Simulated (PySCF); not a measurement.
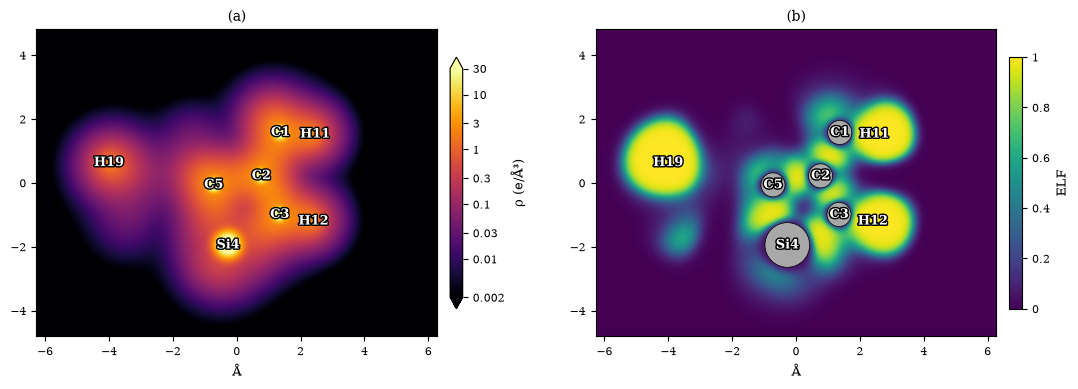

C$_{5}$H$_{11}$ClSi$_{2}$. (a) total electron density; (b) ELF on the plane of atoms C2, C3 and Si4. Grey discs cover the atomic cores in the ELF map.

Geometry: GFN2-xTB.

The calculation used PBE0/pcSseg-1, SCF density, gas phase, non-relativistic (PySCF).

The calculation's input:

```
{"job": {"kind": "nmr", "xc": "PBE0", "basis": "pcSseg-1"}, "charge": 0, "multiplicity": 1}
C     -1.964407     1.420793     0.821344
C     -1.458144     0.258755     0.048541
C     -2.018789    -0.433065    -0.953919
Si    -0.570827    -1.611901    -1.169244
C     -0.112198    -0.403969     0.270970
C      1.080158     0.531166     0.094088
Si     2.751327    -0.345891     0.275859
Cl     4.227476     1.000077    -0.041972
H     -1.338118     2.295695     0.642169
H     -1.928234     1.204457     1.889603
H     -2.987515     1.660958     0.539021
H     -2.991697    -0.265206    -1.388406
H      0.239746    -1.485529    -2.379541
H     -0.734596    -3.014746    -0.790810
H     -0.057982    -0.860441     1.263825
H      1.017613     1.337666     0.833353
H      1.009048     1.011290    -0.886212
H      2.908420    -1.417026    -0.706203
H      2.918915    -0.873832     1.630072
```

Command:

```sh
OMP_NUM_THREADS=1 python probes_run.py task.json out
```

> What does the map show?

The plane passes through C, Si and H nuclei.
C–C (1.34 Å): the density is about 2.3 e/Å³ at the midpoint; the ELF peaks at about 0.90 between the atoms (a multiple bond).
C–Si (1.88 Å): ρ is about 0.89 e/Å³ halfway; the ELF peaks at about 0.95 between the atoms; localised, covalent bonding.
C–H (1.08 Å): ρ at the midpoint is about 2 e/Å³; the ELF climbs to about 1 towards the hydrogen, as it does in any bond to H (an ordinary covalent bond to hydrogen).
C–C (1.48 Å): ρ at the midpoint is about 1.8 e/Å³; the ELF peaks at about 0.95 between the atoms: a covalent bond.
C–C (1.52 Å): the density is about 1.7 e/Å³ at the midpoint; the ELF peaks at about 0.95 between the atoms; a shared electron pair.

Timing: the PBE0/pcSseg-1 NMR shielding run behind this (19 atoms in its input) took 2 min (wall time) on one thread of Intel Xeon at 2.7 GHz, with a peak memory of 1 GiB. The host was shared with other jobs, which can slow a run.
